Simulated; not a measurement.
Geometry relaxation of ThAuSi

System: ThAuSi (3 atoms in the cell).
Method: DFT PBEsol, scalar-relativistic, plane waves, PAW, no spin polarisation.

It belongs to a series of runs on one base structure; here: volume 21.677 Å³/atom. Figures and captions count atoms from 1; the log counts them from 0 in places.

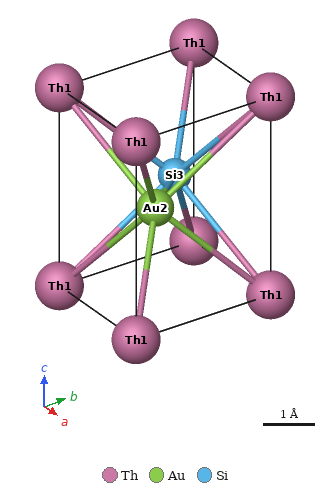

Figure 1. The input geometry (ball-and-stick view of the cell of the calculation, seen slightly off an axis; atoms are numbered from 1 in the order of the input). Near neighbours in the crystal (not all of them lie inside the picture): Th has 6 Au at 3.21 Å and 6 Si at 3.21 Å; Au has 3 Si at 2.47 Å and 6 Th at 3.21 Å; Si has 3 Au at 2.47 Å and 6 Th at 3.21 Å.

Key numbers

| quantity | value |
| --- | --- |
| outcome | converged |
| space group (tolerance 0.01 Å) | P-6m2 (187) |
| electrons treated | 35 |
| free energy | −26687.1974 eV |
| Fermi energy | 15.345 eV |
| gap on the k-point mesh | none (metallic) |
| pressure | −0.44 GPa |
| final volume | 65.03 Å³ |
| largest force (length of the vector) at the end | under 0.001 eV/Å |
| final cell | a = 4.275 Å, b = 4.275 Å, c = 4.109 Å, α = 90.00°, β = 90.00°, γ = 120.00° |
| hardware | 4 threads of an Arm (aarch64) CPU, shared host |
| wall time | 8.6 s (CPU time 32 s) |
| peak memory | 0.53 GiB |

Notes

Spin–orbit coupling is left out, which matters for Au and Th.

Input
```yaml
crystal:
  lattice:
    - [4.274664157, 1.0e-10, 0.0]
    - [-2.1373320786, 3.7019677526, 0.0]
    - [0.0, 0.0, 4.1094335708]
  atoms:
    - { symbol: Th, position: [0.0, 0.0, 0.0] }
    - { symbol: Au, position: [0.6666666667, 0.3333333333, 0.5] }
    - { symbol: Si, position: [0.3333333333, 0.6666666667, 0.5] }
basis:
  ecutwfc: 420
  ecutrho_ratio: 4
kpoints:
  mp_grid: { grid: [8, 8, 8] }
hamiltonian:
  xc: pbesol
scf:
  occupations: { method: gaussian, width: 0.05 }
output:
  forces: true
  stress: true
  eigenvalues: true
relax:
  f_tol: 0.01
  max_steps: 40
  cell: { stress_tol: 0.1, fix: [volume] }
```

Command:
```bash
dft run input.yaml --threads 4 --pin off --max-ram 4096MiB --backend cpu --events-out ev --progress --plain --runs-dir out
```

Output
```
Engine: dft, aarch64-unknown-linux-gnu
Pseudopotentials: kind: paw
Pseudopotential: Th, paw, valence charge 12, recommended cutoff 420 eV (normal), Th.paw
Pseudopotential: Au, paw, valence charge 19, recommended cutoff 420 eV (normal), Au.paw
Pseudopotential: Si, paw, valence charge 4, recommended cutoff 420 eV (normal), Si.paw
Functional definition: PBEsol
  exchange = pbesol_x
  correlation = pbesol_c
Crystal: 3 atoms, lattice volume = 65.030 Å³
Basis set: ecut = 420 eV, 1255 PW (Γ), exchange–correlation on 60×60×60 points (8 copies of the dense FFT grid, shifted against one another)
Bands: 22, of which v1, the nominal top of the filled ones, is band 18 counted from 1 (17 counted from 0)
Symmetry: 12 space group operations
Space group: P-6m2 (ITA 187), of the structure as read, at distance tolerance 4.0e-5 Å
k-points: 50 of 512 (time reversal used)
Non-local potential: Th, projectors of the file, l = 0: 3, l = 1: 2, l = 2: 2, l = 3: 3
Non-local potential: Au, projectors of the file, l = 0: 3, l = 1: 2, l = 2: 2, l = 3: 1
Non-local potential: Si, projectors of the file, l = 0: 2, l = 1: 2, l = 2: 2
PAW form: soft (Blöchl's): semilocal exchange-correlation on the pseudo side does not see the compensation charge
PAW frozen core: Th, regenerated for the run's functional, and the local potential with it (the file was generated under x = pbe(κ = 0.804, μ = 0.2195149727645171), c = pbe(β = 0.06672455060314922))
PAW frozen core: Au, regenerated for the run's functional, and the local potential with it (the file was generated under x = pbe(κ = 0.804, μ = 0.2195149727645171), c = pbe(β = 0.06672455060314922))
PAW frozen core: Si, regenerated for the run's functional, and the local potential with it (the file was generated under x = pbe(κ = 0.804, μ = 0.2195149727645171), c = pbe(β = 0.06672455060314922))
PAW one-centre angular grid: Th, 590 points (default); XC on 64 Gauss nodes
PAW one-centre angular grid: Au, 590 points (default); XC on 64 Gauss nodes
PAW one-centre angular grid: Si, 110 points (default); XC on 64 Gauss nodes
Initial density: superposition of atomic densities (neutral atoms: chi_scale 0, normalization atom), corrected by the library's trained network
Initial wavefunctions: pseudopotential atomic-orbital guess
Functional: x = pbesol(κ = 0.804, μ = 0.12345679012345678), c = pbesol(β = 0.046)
SCF iter   1: F=—  HF=-26687.197047 eV  |F-HF|=—  |Δ(HF+E_count)|=         —  Δρ=4.21e-3  dr2=7.82e-3  ethr=1.77e-3  ⟨swp⟩=5.0  Hψ=4365  notcnv=0
preconditioner: auto → Kerker (q_TF=auto, 2.461 Å⁻¹)  [metal: Δε(μ)=0.016 eV  Ē_g=9.322 eV  σ=0.050 eV  W_gap=0.18  n_scr=20 (ndim 8)  ℏωp=23.0 eV  f_vac=0.000  D(μ)=3.17/eV (n_scr^D=26)]
SCF iter   2: F=—  HF=-26687.197725 eV  |F-HF|=—  |Δ(HF+E_count)|=   6.78e-4  Δρ=2.23e-3  dr2=2.10e-3  ethr=2.23e-5  ⟨swp⟩=2.0  Hψ=2065  notcnv=0  defer=4
SCF iter   3: F=—  HF=-26687.197451 eV  |F-HF|=—  |Δ(HF+E_count)|=   2.74e-4  Δρ=5.47e-4  dr2=1.78e-4  ethr=6.00e-6  ⟨swp⟩=2.2  Hψ=1348  notcnv=0  defer=4
SCF iter   4: F=—  HF=-26687.197419 eV  |F-HF|=—  |Δ(HF+E_count)|=   3.15e-5  Δρ=8.89e-5  dr2=6.02e-6  ethr=5.09e-7  ⟨swp⟩=2.4  Hψ=1495  notcnv=0  defer=4
SCF iter   5: F=—  HF=-26687.197419 eV  |F-HF|=—  |Δ(HF+E_count)|=   6.46e-7  Δρ=2.38e-5  dr2=4.88e-7  ethr=1.72e-8  ⟨swp⟩=2.0  Hψ=1556  notcnv=0  defer=4
SCF iter   6: F=-26687.197419 eV  HF=-26687.197419 eV  |F-HF|=5.89e-8  |Δ(HF+E_count)|=   9.59e-8  Δρ=1.01e-5  dr2=8.28e-8  ethr=2.86e-10  ⟨swp⟩=7.1  Hψ=5106  notcnv=0
SCF 1 converged in 6 iterations: F = -26687.197419 eV  dr2 = 8.28e-8
  greatest PAW one-centre occupation: 1.001 electrons in one spin orbital (limit 2), on the Au atom at site 1 (counted from 0), in its partial waves of l = 0
relax step   1: F+E_penalty+E_count = -26687.19741870 eV  Δ(F+E_penalty+E_count) = +0.000e0 eV  max|allowed force component| = 1.557e-16 eV/Å  Δτ_max = 0.0000 Å  P = -0.444 GPa  Ω = 65.030 Å³  fix = [volume]  reactions: volume -0.444 GPa  (6 SCF iters, dr2 threshold 1.00e-7 eV, accepted)
Initial density: handed on by an earlier stage of this run
Initial wavefunctions: pseudopotential atomic-orbital guess (no wavefunctions were taken with the density)
iter 1 solved again at ethr=2.54e-7 eV; its pass at ethr=3.10e-3 eV (dr2=8.89e-5 eV) is discarded
SCF iter   1: F=—  HF=-26687.197417 eV  |F-HF|=—  |Δ(HF+E_count)|=         —  Δρ=9.59e-6  dr2=7.44e-8  ethr=2.54e-7  ⟨swp⟩=3.2  Hψ=7487  notcnv=0
eigensolver tolerance schedule: the retry pair's looser diagonalisation over-reported the residual by 1193.99 of it (diagonalisation noise at 0.11 of the residual, at the tolerance the schedule requests for it); recorded, not acted on — ethr = c·dr2/N_el stays at c = 1.0e-1
preconditioner: auto → Kerker (q_TF=auto, 2.461 Å⁻¹)  [metal: Δε(μ)=0.012 eV  Ē_g=9.326 eV  σ=0.050 eV  W_gap=0.13  n_scr=20 (ndim 8)  ℏωp=23.0 eV  f_vac=0.000  D(μ)=3.28/eV (n_scr^D=26)]
SCF iter   2: F=—  HF=-26687.197419 eV  |F-HF|=—  |Δ(HF+E_count)|=   2.14e-6  Δρ=4.17e-6  dr2=1.52e-8  ethr=2.13e-10  ⟨swp⟩=3.2  Hψ=2483  notcnv=0
SCF iter   3: F=—  HF=-26687.197419 eV  |F-HF|=—  |Δ(HF+E_count)|=   2.36e-9  Δρ=1.89e-6  dr2=3.66e-9  ethr=4.35e-11  ⟨swp⟩=2.2  Hψ=1532  notcnv=0
SCF iter   4: F=—  HF=-26687.197419 eV  |F-HF|=—  |Δ(HF+E_count)|=  8.00e-10  Δρ=4.28e-7  dr2=2.35e-10  ethr=1.05e-11  ⟨swp⟩=2.2  Hψ=1294  notcnv=0
SCF iter   5: F=-26687.197419 eV  HF=-26687.197419 eV  |F-HF|=3.64e-12  |Δ(HF+E_count)|=  6.91e-11  Δρ=1.28e-7  dr2=1.05e-11  ethr=1.00e-12  ⟨swp⟩=4.9  Hψ=3909  notcnv=0
SCF 2 converged in 5 iterations: F = -26687.197419 eV  dr2 = 1.05e-11
relax step   2: F+E_penalty+E_count = -26687.19741874 eV  Δ(F+E_penalty+E_count) = -4.246e-8 eV  max|allowed force component| = 1.419e-16 eV/Å  Δτ_max = 0.0000 Å  P = -0.444 GPa  Ω = 65.030 Å³  fix = [volume]  reactions: volume -0.444 GPa  stress off target by 8.64e-2 GPa on what of the cell is left free  SCF on the basis re-selected at this cell (its energy is not comparable with the rows above)  (5 SCF iters)
```

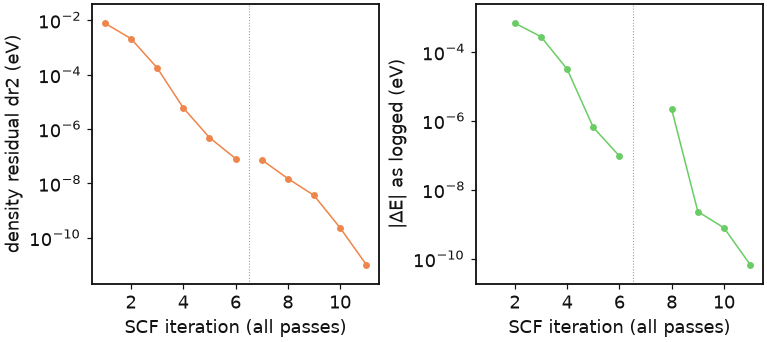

Figure 2. Convergence of the self-consistent field: density residual dr2 and size of the energy change against the SCF iteration. The dotted lines part the SCF passes of the relaxation: geometry steps, rejected trials and re-solves on a re-selected basis. The passes take 6 and 5 iterations.

```
basis re-selected at this cell: Δ(F+E_penalty+E_count) = -4.246e-8 eV, ΔP = -0.000 GPa vs the last step (what re-selecting the basis moved, of the pressure what is left beyond the Pulay correction that the steps carried, after the strain that the cell walked since its last selection, with what the two solves' SCF thresholds leave and, on support functions, any second-order correction that the steps lacked; it is no measure of the basis error at this ecutwfc). This SCF's stress stands 8.64e-2 GPa from its target on what of the cell is left free (relax.cell.stress_tol is 1.00e-1 GPa) and its largest allowed force component is 1.42e-16 eV/Å (relax.f_tol is 1.00e-2 eV/Å): within both
SCF converged after 5 iterations
Free energy (F): -26687.197419 eV
Harris-Foulkes:  -26687.197419 eV  (|F-HF|=3.64e-12)
Internal energy: -26687.193319 eV  (E = F + TS)
E sigma→0 (E₀):  -26687.195369 eV
Entropy (-TS):   -0.004100 eV (-1.367 meV/atom)
Fermi energy:    15.344526 eV
--- Per-component energies (eV) ---
  E_band       = -296.840292
  E_kinetic    = 870.256422
  E_local      = -2977.359499  (includes V_loc(G=0)·N_el)
  E_nonlocal   = 256.418244
  E_hartree    = 1233.140167
  E_xc         = -670.433112
  E_vxc        = -503.386738  (∫ρ·V_xc dr)
  E_paw        = -21934.938398  (= ΣΔE_a)
  E_vpaw       = -409.050470  (= ΣTr[D̂ρ^β])
  E_aug_tail   = 0.001368  (compensation charges beyond the density's cutoff)
  E_ewald      = -3464.756879
  E_core_change = 0.478368  (= ΣΔE_core)
  E_smearing   = -0.004100  (= −TS)
  E_closure    = 0.000000  (closes the sum)
  Σ components = -26687.197419   (vs F -26687.197419, Δ=0.00e0)
--- Forces (eV/Å), atoms counted from 1 ---
  atom   1  Th    -0.00000000    -0.00000000     0.00000000
  atom   2  Au     0.00000000     0.00000000     0.00000000
  atom   3  Si     0.00000000    -0.00000000    -0.00000000
  max |Σ_I F_I| component: 2.41e-16 eV/Å
--- Stress (GPa, compression-positive) ---
       -0.486940       0.000000       0.000000
        0.000000      -0.486940       0.000000
        0.000000       0.000000      -0.357273
  P = ⅓ Tr σ = -0.4437 GPa (-4.437 kbar)
--- Band table (eV; the first three rows and the last of 50) ---
  k-point 0: bands = ["-91.4368", "-42.8511", "-42.8511", "-42.6690", "-24.2760", "-2.0921", "-1.9832", "-1.9832", "5.0762", "9.0354", "9.0354", "9.5755", "10.0645", "10.0645", "14.4807", "14.6353", "14.6353", "14.9849", "16.5154", "17.2593", "17.2593", "17.4056"]
  k-point 1: bands = ["-91.4368", "-42.8511", "-42.8511", "-42.6692", "-24.2737", "-2.1923", "-1.9756", "-1.9756", "5.2907", "8.9865", "8.9865", "9.6668", "10.0616", "10.0616", "14.1225", "14.7271", "14.7271", "14.9538", "16.5420", "17.1750", "17.1750", "17.4203"]
  k-point 2: bands = ["-91.4368", "-42.8511", "-42.8511", "-42.6695", "-24.2680", "-2.4186", "-1.9572", "-1.9572", "5.8275", "8.8852", "8.8852", "9.9187", "10.0295", "10.0295", "12.9573", "14.9992", "14.9992", "15.4981", "16.6015", "17.0041", "17.0041", "17.4166"]
  k-point 49: bands = ["-91.4368", "-42.8518", "-42.8515", "-42.6698", "-24.2448", "-2.4900", "-2.2820", "-2.1646", "6.8265", "8.9303", "9.7775", "9.7873", "10.1216", "10.8334", "10.9289", "13.6525", "13.7892", "15.0739", "16.9542", "17.1782", "17.2707", "17.6376"]
--- Relaxed structure (1 steps of the walk, 1 accepted, 1 SCFs on fresh bases) ---
  F+E_penalty+E_count = -26687.19741874 eV   max|allowed force component| = 1.419e-16 eV/Å   (the final SCF, on the basis selected at the relaxed cell)
  cell:  # Å, volume = 65.0304 Å³
    - [4.274664157023791, 1.0773504097463122e-10, 0.0]
    - [-2.137332078605197, 3.701967752575529, 0.0]
    - [0.0, 0.0, 4.1094335708]
  atoms:
    - { symbol: Th, position: [0.0, 0.0, 0.0] }
    - { symbol: Au, position: [0.6666666666666666, 0.33333333333333337, 0.5] }
    - { symbol: Si, position: [0.3333333333333333, 0.6666666666666666, 0.5] }
```

Trajectory as extended XYZ (Å, eV, eV/Å), 2 frames, from step=1 to step=2
```
3
Lattice="4.2747 0.0000 0.0000 -2.1373 3.7020 0.0000 0.0000 0.0000 4.1094" Properties=species:S:1:pos:R:3:forces:R:3 step=1 energy=-26687.19742 pressure_GPa=-0.44
Th    0.0000    0.0000    0.0000    0.0000   0.0000   0.0000
Au    2.1373    1.2340    2.0547    0.0000   0.0000   0.0000
Si    0.0000    2.4680    2.0547    0.0000   0.0000   0.0000
3
Lattice="4.2747 0.0000 0.0000 -2.1373 3.7020 0.0000 0.0000 0.0000 4.1094" Properties=species:S:1:pos:R:3:forces:R:3 step=2 energy=-26687.19742 pressure_GPa=-0.44
Th    0.0000    0.0000    0.0000    0.0000   0.0000   0.0000
Au    2.1373    1.2340    2.0547    0.0000   0.0000   0.0000
Si    0.0000    2.4680    2.0547    0.0000   0.0000   0.0000
```

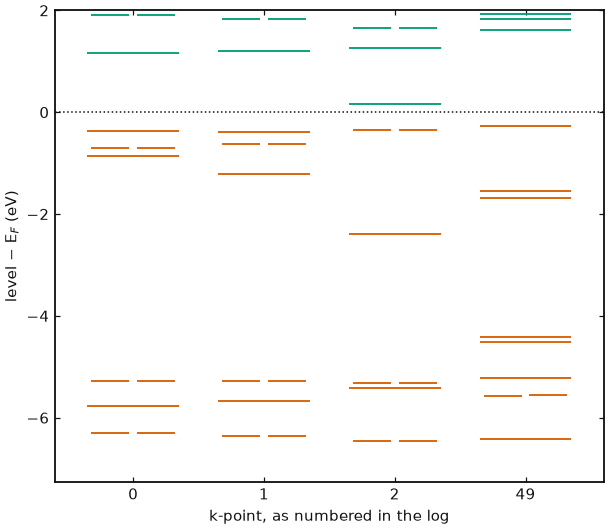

Figure 3. Kohn–Sham levels near the Fermi level (dotted) at the few k-points that the log prints; levels within 0.02 eV of each other stand side by side. The system is metallic on the full mesh.
